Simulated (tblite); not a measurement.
# Run report: C$_{5}$H$_{6}$BrSi (charge −1), relaxed scan

System: C$_{5}$H$_{6}$BrSi, charge −1.
Method: GFN2-xTB relaxed scan under a harmonic restraint, gas phase (tblite 0.8.0).

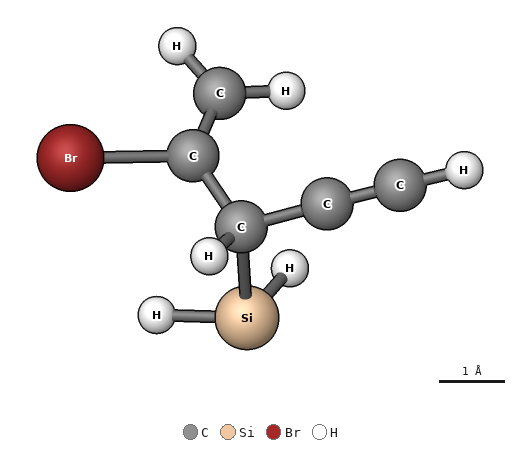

The input geometry (ball-and-stick view, seen at a tilt). Bond lengths as drawn: Br–C 1.95 Å, C–C 1.20 to 1.45 Å, C–H 1.05 to 1.09 Å, C–Si 2.00 Å and H–Si 1.48 to 1.49 Å.

The input
```
{"job": {"xc": "GFN2-xTB", "basis": "xTB", "coordinate": [["t", [10, 2, 9, 3], 0.3333333333333333], ["t", [2, 9, 10, 3], 0.3333333333333333], ["t", [9, 10, 2, 3], 0.3333333333333333]], "kind": "drive"}, "charge": -1, "multiplicity": 1}
C      0.756390     2.329600    -0.932550
C      0.723826     1.348547    -0.241187
C      0.689112     0.156589     0.539168
Si     1.587216    -1.281606    -0.522033
C     -0.663363    -0.291449     0.812337
C     -1.737725    -0.243961     0.019242
Br    -0.886826    -1.217609     2.514147
H      0.799168     3.183299    -1.542032
H      1.283599     0.275513     1.447448
H      1.121153    -2.469779     0.239199
H      0.668749    -1.330467    -1.687726
H     -1.659426     0.219782    -0.950629
H     -2.686260    -0.677973     0.286887
```

The first line tells a small driver script what to run in tblite; the rest is the geometry in Å.

Command:
```bash
OMP_NUM_THREADS=1 python <driver script> task.json out
```

Output
```
point  coordinate     E/eV
  0     46.900     -533.91256
  1     55.300     -533.75596
```

Key numbers

```csv
quantity,value
outcome,converged
hardware,"1 CPU thread, shared host"
peak memory,0.18 GiB
```

Run time: the tblite run behind this (13 atoms in its input) needed 0.45 s on one thread of Intel Xeon at 2.8 GHz. The machine was shared with other jobs.
